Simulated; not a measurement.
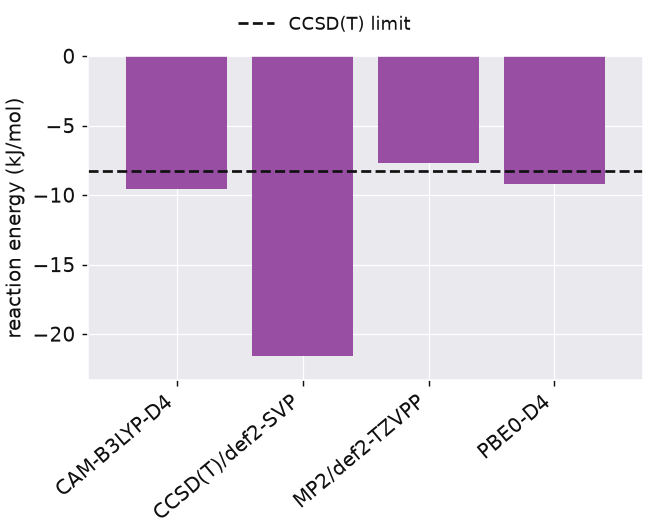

Electronic reaction energy of C₂H₁₁NSi₂ (C[SiH2]N(C)[SiH3]) + ZnNH₃ ([NH2][ZnH]) → CH₇NSiZn (C[SiH2][NH][ZnH]) + CH₇NSi (CN[SiH3]) (SMILES in brackets) at several levels (functionals in def2-TZVPP unless a basis is named), isolated molecules at PBE0-D4 triple-zeta geometries, minima by their frequencies, no zero-point or thermal terms. The line is frozen-core CCSD(T) at the basis limit (MP2 extrapolated from triple and quadruple zeta, plus CCSD(T) less MP2 in a smaller set). Choice of cores on heavy atoms: Zn/Cu 3s3p. The distance of CCSD(T)/def2-SVP and MP2/def2-TZVPP to the limit includes basis error.

**What do zero-point energy and temperature add?**

Zero-point change 2.4 kJ/mol; at 298.15 K and 1 bar the CCSD(T) limit plus thermal terms gives an enthalpy of reaction of −7.2 and a free energy of −6.5 kJ/mol (harmonic PBE0-D4 modes, ideal gas).

**Give the values.**

```tsv
level	kJ/mol	less CCSD(T) limit
CAM-B3LYP-D4	−9.5	−1.3
CCSD(T)/def2-SVP	−21.6	−13.3
MP2/def2-TZVPP	−7.7	0.6
PBE0-D4	−9.2	−0.9
CCSD(T) limit	−8.2	0.0
```

Note: no scalar relativity up to krypton; one conformer of each flexible molecule.
